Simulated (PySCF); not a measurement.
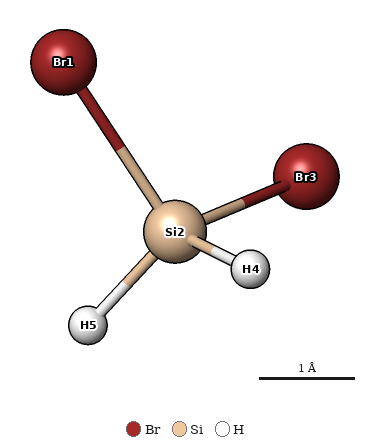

*The structure (ball-and-stick view, seen at a tilt; atoms are numbered from 1 in the order of the input).*

Bond lengths as drawn: Br–Si 2.21 Å and H–Si 1.45 Å.

## SiH2Br2: NMR shielding calculation

SiH2Br2 (dibromosilane), SMILES Br[SiH2]Br, computed with GIAO HF/def2-SVP NMR shielding, non-relativistic, gas phase (PySCF 2.14.0).

The run did not end well. The geometry comes from this level: GFN2-xTB.

Input file
```
{"job": {"kind": "nmr", "xc": "HF", "basis": "def2-SVP", "pop": true, "scf": {"max_cycle": 5}}, "charge": 0, "multiplicity": 1}
Br    -1.765479     1.112871    -0.061939
Si    -0.002066    -0.215088     0.009988
Br     1.807227     1.048439    -0.075258
H     -0.009715    -0.898591     1.284456
H     -0.021345    -1.044779    -1.174432
```

The first line tells a small driver script what to run in PySCF; the rest is the geometry in Å.

Launch command:
```bash
OMP_NUM_THREADS=1 python <driver script> task.json out
```

Output
```
final grid: 48824 points
cycle   1  E = -5434.2472558878  dE = -1.985e+00  |g| = 3.617e-01  |ddm| = 2.150e+00
cycle   2  E = -5434.2880486302  dE = -4.079e-02  |g| = 1.821e-01  |ddm| = 6.996e-01
cycle   3  E = -5434.2981006441  dE = -1.005e-02  |g| = 2.939e-02  |ddm| = 2.326e-01
cycle   4  E = -5434.2984927392  dE = -3.921e-04  |g| = 8.340e-03  |ddm| = 5.827e-02
cycle   5  E = -5434.2985217544  dE = -2.902e-05  |g| = 1.778e-03  |ddm| = 1.475e-02
SCF not converged, last energy = -5434.2985217544
```

Outcome

```json
{"quantity": "outcome", "value": "not converged"}
{"quantity": "total energy", "value": "−5434.298522 hartree"}
{"quantity": "HOMO", "value": "−11.33 eV"}
{"quantity": "LUMO", "value": "3.49 eV"}
{"quantity": "dipole moment", "value": "1.78 D"}
{"quantity": "hardware", "value": "1 CPU thread, shared host"}
{"quantity": "wall time", "value": "0.85 s"}
{"quantity": "peak memory", "value": "0.3 GiB"}
```

Diagnosis

Some settings of this run were drawn to be unusual or wrong. The run did not converge. At least one of its steps failed, so the values that rest on that step are not results. Spin–orbit coupling is left out, which matters for the heavy atoms.

Hardware: one thread of Arm Neoverse V2. The machine was shared with other jobs.
